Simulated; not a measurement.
Consider AlRu.

Input file:

```
crystal:
  lattice:
    - [2.85071093, 0.0, 0.0]
    - [0.0, 2.85071093, 0.0]
    - [0.0, 0.0, 3.86602858]
  atoms:
    - { symbol: Al, position: [0.5, 0.5, 0.5] }
    - { symbol: Ru, position: [0.0, 0.0, 0.0] }
hamiltonian:
  xc: hse06
  pseudopotentials: { kind: paw_fr }
magnetization:
  noncollinear: true
  spin_orbit: true
kpoints:
  mp_grid: { grid: [4, 4, 3] }
scf:
  occupations: { method: fermi_dirac, width: 0.05 }
output:
  forces: true
  stress: true
  eigenvalues: true
  write_density: true
  write_potential: true
  elf: true
  volumetric_format: npy
```

Below, planes, directions and counts refer to the conventional cell (a = 2.85 Å, b = 2.85 Å, c = 3.87 Å, α = 90.00°, β = 90.00°, γ = 90.00°).

Space group P4/mmm; a generated structure, not necessarily the stable one; computed pressure about −23 GPa in this cell.

These are results of Kohn-Sham DFT of a periodic cell, HSE06, spin-orbit coupling, built-in PAW, not measurements.

### What will maps of the valence pseudo-density and electron localisation function show?

Al–Ru (2.79 Å): ρ at the midpoint is about 0.26 e/Å³; the ELF is about 0.35 at the midpoint; no shared electron pair shows on this line.

### Does the calculation make it a metal, or give it a gap?

It is metallic or semimetallic at this level of theory: no gap opens.

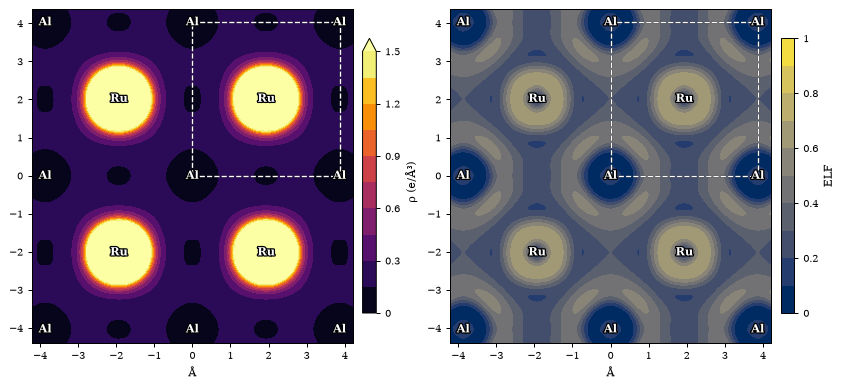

Computed valence pseudo-density and electron localisation function on the (11̄0) plane of the conventional cell, in this order. 

In a PAW calculation such maps are meaningful between the atoms, not at the nuclei.

Cost: the HSE06 single point with spin-orbit coupling behind this (2 atoms in its input) took 19 s of wall time on one NVIDIA H100 GPU, with 2 threads of AMD EPYC 7R13 (Zen 3). The host was shared, and the program was a development build.
